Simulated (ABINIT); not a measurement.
Positron calculation, with input and output: CsC2 (part 1 of 2)

System: CsC2 (Fm-3m, 3 atoms in the cell).
Method: Kohn-Sham DFT of a periodic cell, LDA, JTH PAW LDA v2.0, no spin polarisation (ABINIT 10.8.3).

The structure was built on a prototype by a generator; it need not be a known phase.

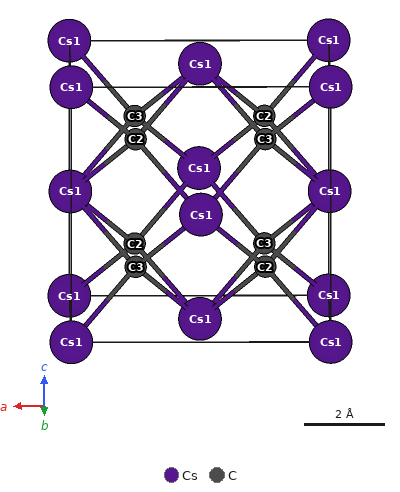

**Figure 1.** The structure as given in the input (ball-and-stick view of the cell 4 times as large as that of the calculation, set on its symmetry axes, seen at an oblique angle; atoms are numbered from 1 in the order of the input). An atom can appear more than once, as a periodic image.

Input file
```
ndtset 2

pp_dirpath "./"
pseudos "Cs.LDA_PW-JTH.xml, C.LDA_PW-JTH.xml"

acell 8.7274257264 8.7274257264 8.7274257264
rprim
     0.0000000000     0.7071067812     0.7071067812
     0.7071067812     0.0000000000     0.7071067812
     0.7071067812     0.7071067812     0.0000000000
ntypat 2
znucl 55 6
natom 3
typat 1 2 2
xred
            0.0            0.0            0.0
            3/4            3/4            3/4
            1/4            1/4            1/4

ecut 20.0
pawecutdg 40.0

ixc 7

nstep 80

iomode 3
prteig 0
prtebands 0
prtwf 0

kptopt1 1
ngkpt1 5 5 5
nshiftk1 1
shiftk1 0.0 0.0 0.0
nband1 13
occopt1 3
tsmear1 0.00183747
tolvrs1 1.0e-10
prtden1 1

positron2 1
ixcpositron2 11
getden2 1
kptopt2 0
nkpt2 1
kpt2 0.0 0.0 0.0
nband2 1
occopt2 2
occ2 1.0
posocc2 1.0
toldfe2 1.0e-7
nline2 10
nnsclo2 2
optforces2 0
optstress2 0
prtden2 0
```

Machine: 1 thread of Arm Neoverse N1, 24 GiB of memory available, shared host.

Launch command:
```bash
abinit run.abi > log 2>&1
```

Output
```
.Version 10.8.3 of ABINIT
 DATASET    1 : space group Fm -3 m (#225); Bravais cF (face-center cubic)
================================================================================
 Values of the parameters that define the memory need for DATASET  1.
     intxc =       0    ionmov =       0      iscf =      17    lmnmax =      18
     lnmax =       6     mgfft =      36  mpssoang =       3    mqgrid =    3001
     natom =       3  nloc_mem =       2    nspden =       1   nspinor =       1
    nsppol =       1      nsym =      48    n1xccc =       1    ntypat =       2
    occopt =       3   xclevel =       1
       mpw =        2020          nfft =       46656          nkpt =          10
 PAW method is used; the additional fine FFT grid is defined by:
   mgfftf=        50    nfftf =    125000
================================================================================
================================================================================

 DATASET    2 : space group Fm -3 m (#225); Bravais cF (face-center cubic)
================================================================================
 Values of the parameters that define the memory need for DATASET  2.
     intxc =       0    ionmov =       0      iscf =      17    lmnmax =      18
     lnmax =       6     mgfft =      36  mpssoang =       3    mqgrid =    3001
     natom =       3  nloc_mem =       2    nspden =       1   nspinor =       1
    nsppol =       1      nsym =      48    n1xccc =       1    ntypat =       2
    occopt =       2   xclevel =       1
       mpw =         995          nfft =       46656          nkpt =           1
 PAW method is used; the additional fine FFT grid is defined by:
   mgfftf=        50    nfftf =    125000
================================================================================
================================================================================

--------------------------------------------------------------------------------
------------- Echo of variables that govern the present computation ------------
--------------------------------------------------------------------------------
 -outvars: echo values of preprocessed input variables --------
            acell      8.7274257264E+00  8.7274257264E+00  8.7274257264E+00 Bohr
              amu      1.32905430E+02  1.20110000E+01
             ecut      2.00000000E+01 Hartree
           getden1          0
           getden2          1
              ixc           7
      ixcpositron1          1
      ixcpositron2         11
           jdtset        1    2
           kptopt1          1
           kptopt2          0
         kptrlatt        5    0    0      0    5    0      0    0    5
          kptrlen1     4.36371286E+01
          kptrlen2     3.00000000E+01
            natom           3
            nband1         13
            nband2          1
           ndtset           2
            ngfft          36      36      36
          ngfftdg          50      50      50
             nkpt1         10
             nkpt2          1
            nline1          4
            nline2         10
           nnsclo1          0
           nnsclo2          2
            nstep          80
             nsym          48
           ntypat           2
           occopt1          3
           occopt2          2
        optforces1          2
        optforces2          0
        optstress1          1
        optstress2          0
        pawecutdg      4.00000000E+01 Hartree
         positron1          0
         positron2          1
           prtden1          1
           prtden2          0
        prtebands           0
           prteig           0
            prtwf           0
            rprim      0.0000000000E+00  7.0710678120E-01  7.0710678120E-01
                       7.0710678120E-01  0.0000000000E+00  7.0710678120E-01
                       7.0710678120E-01  7.0710678120E-01  0.0000000000E+00
           shiftk1     0.00000000E+00  0.00000000E+00  0.00000000E+00
           shiftk2     5.00000000E-01  5.00000000E-01  5.00000000E-01
          spgroup         225
           toldfe1     0.00000000E+00 Hartree
           toldfe2     1.00000000E-07 Hartree
           tolvrs1     1.00000000E-10
           tolvrs2     0.00000000E+00
           tsmear1     1.83747000E-03 Hartree
           tsmear2     1.00000000E-02 Hartree
            typat      1  2  2
           useylm           1
           xangst      0.0000000000E+00  0.0000000000E+00  0.0000000000E+00
                       4.8985049968E+00  4.8985049968E+00  4.8985049968E+00
                       1.6328349989E+00  1.6328349989E+00  1.6328349989E+00
            xcart      0.0000000000E+00  0.0000000000E+00  0.0000000000E+00
                       9.2568328703E+00  9.2568328703E+00  9.2568328703E+00
                       3.0856109568E+00  3.0856109568E+00  3.0856109568E+00
             xred      0.0000000000E+00  0.0000000000E+00  0.0000000000E+00
                       7.5000000000E-01  7.5000000000E-01  7.5000000000E-01
                       2.5000000000E-01  2.5000000000E-01  2.5000000000E-01
            znucl       55.00000    6.00000

================================================================================

 chkinp: Checking input parameters for consistency, jdtset=   1.

 chkinp: Checking input parameters for consistency, jdtset=   2.

================================================================================
== DATASET  1 ==================================================================

--- !DatasetInfo
iteration_state: {dtset: 1, }
dimensions: {natom: 3, nkpt: 10, mband: 13, nsppol: 1, nspinor: 1, nspden: 1, mpw: 2020, }
cutoff_energies: {ecut:  20.0, pawecutdg:  40.0, }
electrons: {nelect:   1.70000000E+01, charge:   0.00000000E+00, occopt:   3.00000000E+00, tsmear:   1.83747000E-03, }
meta: {optdriver: 0, ionmov: 0, optcell: 0, iscf: 17, paral_kgb: 0, }
...

 Exchange-correlation functional for the present dataset will be:
  LDA: Perdew-Wang 92 LSD fit to Ceperley-Alder data - ixc=7
  J.P.Perdew and Y.Wang, PRB 45, 13244 (1992)

 Real(R)+Recip(G) space primitive vectors, cartesian coordinates (Bohr,Bohr^-1):
 R(1)=  0.0000000  6.1712219  6.1712219  G(1)= -0.0810212  0.0810212  0.0810212
 R(2)=  6.1712219  0.0000000  6.1712219  G(2)=  0.0810212 -0.0810212  0.0810212
 R(3)=  6.1712219  6.1712219  0.0000000  G(3)=  0.0810212  0.0810212 -0.0810212
 Unit cell volume ucvol=  4.7004938E+02 bohr^3
 Angles (23,13,12)=  6.00000000E+01  6.00000000E+01  6.00000000E+01 degrees

 Coarse grid specifications (used for wave-functions):

 getcut: wavevector=  0.0000  0.0000  0.0000  ngfft=  36  36  36
         ecut(hartree)=     20.000   => boxcut(ratio)=   2.04897

 Fine grid specifications (used for densities):

 getcut: wavevector=  0.0000  0.0000  0.0000  ngfft=  50  50  50
         ecut(hartree)=     40.000   => boxcut(ratio)=   2.01309

--- Pseudopotential description ------------------------------------------------
- pspini: atom type   1  psp file is ./Cs.LDA_PW-JTH.xml
 Pseudopotential format is: paw10
 basis_size (lnmax)=  6 (lmn_size= 18), orbitals=   0   0   1   1   2   2
 Spheres core radius: rc_sph= 2.20660278
 Shapefunction is SIN type: shapef(r)=[sin(pi*r/rshp)/(pi*r/rshp)]**2
 Radius for shape functions =  2.00394208
 Compensation charge density is not taken into account in XC energy/potential

- pspini: atom type   2  psp file is ./C.LDA_PW-JTH.xml
 Pseudopotential format is: paw10
 basis_size (lnmax)=  4 (lmn_size=  8), orbitals=   0   0   1   1
 Spheres core radius: rc_sph= 1.50736703
 Shapefunction is SIN type: shapef(r)=[sin(pi*r/rshp)/(pi*r/rshp)]**2
 Radius for shape functions =  1.30052589
 Compensation charge density is not taken into account in XC energy/potential

   1.05953827E+03                                ecore*ucvol(ha*bohr**3)
--------------------------------------------------------------------------------

================================================================================

--- !BeginCycle
iteration_state: {dtset: 1, }
solver: {iscf: 17, nstep: 80, nline: 4, wfoptalg: 10, }
tolerances: {tolvrs: 1.00E-10, }
...

     iter   Etot(hartree)      deltaE(h)  residm     nres2
 ETOT  1  -31.614437664741    -3.161E+01 3.084E-02 9.679E-01
 ETOT  2  -31.633759684305    -1.932E-02 7.103E-04 7.630E-02
 ETOT  3  -31.633658124207     1.016E-04 7.373E-05 1.868E-02
 ETOT  4  -31.633661518484    -3.394E-06 3.062E-05 8.726E-04
 ETOT  5  -31.633668110751    -6.592E-06 9.710E-06 1.510E-04
 ETOT  6  -31.633669660370    -1.550E-06 1.732E-05 9.158E-06
 ETOT  7  -31.633669733577    -7.321E-08 4.115E-06 9.758E-07
 ETOT  8  -31.633669741591    -8.015E-09 1.369E-05 4.686E-08
 ETOT  9  -31.633669741728    -1.363E-10 3.140E-06 1.321E-09
 ETOT 10  -31.633669741731    -3.308E-12 1.057E-05 4.418E-10
 ETOT 11  -31.633669741730     1.332E-12 2.351E-06 8.387E-12

 At SCF step   11       nres2   =  8.39E-12 < tolvrs=  1.00E-10 =>converged.

 Cartesian components of stress tensor (hartree/bohr^3)
  sigma(1 1)=  1.33231621E-04  sigma(3 2)=  0.00000000E+00
  sigma(2 2)=  1.33231621E-04  sigma(3 1)=  0.00000000E+00
  sigma(3 3)=  1.33231621E-04  sigma(2 1)=  0.00000000E+00

--- !ResultsGS
iteration_state: {dtset: 1, }
comment   : Summary of ground state results
lattice_vectors:
- [  0.0000000,   6.1712219,   6.1712219, ]
- [  6.1712219,   0.0000000,   6.1712219, ]
- [  6.1712219,   6.1712219,   0.0000000, ]
lattice_lengths: [   8.72743,    8.72743,    8.72743, ]
lattice_angles: [ 60.000,  60.000,  60.000, ] # degrees, (23, 13, 12)
lattice_volume:   4.7004938E+02
convergence: {deltae:  1.332E-12, res2:  8.387E-12, residm:  2.351E-06, diffor: null, }
etotal    :  -3.16336697E+01
entropy   :   0.00000000E+00
fermie    :   2.32859732E-02
cartesian_stress_tensor: # hartree/bohr^3
- [  1.33231621E-04,   0.00000000E+00,   0.00000000E+00, ]
- [  0.00000000E+00,   1.33231621E-04,   0.00000000E+00, ]
- [  0.00000000E+00,   0.00000000E+00,   1.33231621E-04, ]
pressure_GPa:  -3.9198E+00
xred      :
- [  0.0000E+00,   0.0000E+00,   0.0000E+00, Cs]
- [  7.5000E-01,   7.5000E-01,   7.5000E-01,  C]
- [  2.5000E-01,   2.5000E-01,   2.5000E-01,  C]
cartesian_forces: # hartree/bohr
- [  3.19572411E-31,  -1.34930573E-31,  -7.81177004E-32, ]
- [ -5.53925512E-31,   3.55080456E-31,   7.10160912E-32, ]
- [  2.34353101E-31,  -2.20149883E-31,   7.10160912E-33, ]
force_length_stats: {min:   3.21617443E-31, max:   6.61784624E-31, mean:   4.46326429E-31, }
...

 Integrated electronic density in atomic spheres:
 ------------------------------------------------
 Atom  Sphere_radius  Integrated_density
    1        2.20660          5.33154464
    2        1.50737          2.05953361
    3        1.50737          2.05953361

================================================================================

 ----iterations are completed or convergence reached----

 Mean square residual over all n,k,spin=   27.786E-09; max=  23.505E-07
 reduced coordinates (array xred) for    3 atoms
       0.000000000000      0.000000000000      0.000000000000
       0.750000000000      0.750000000000      0.750000000000
       0.250000000000      0.250000000000      0.250000000000
 rms dE/dt=  2.1666E-30; max dE/dt=  4.4702E-30; dE/dt below (all hartree)
    1       0.000000000000      0.000000000000      0.000000000000
    2      -0.000000000000      0.000000000000      0.000000000000
    3       0.000000000000      0.000000000000      0.000000000000
```
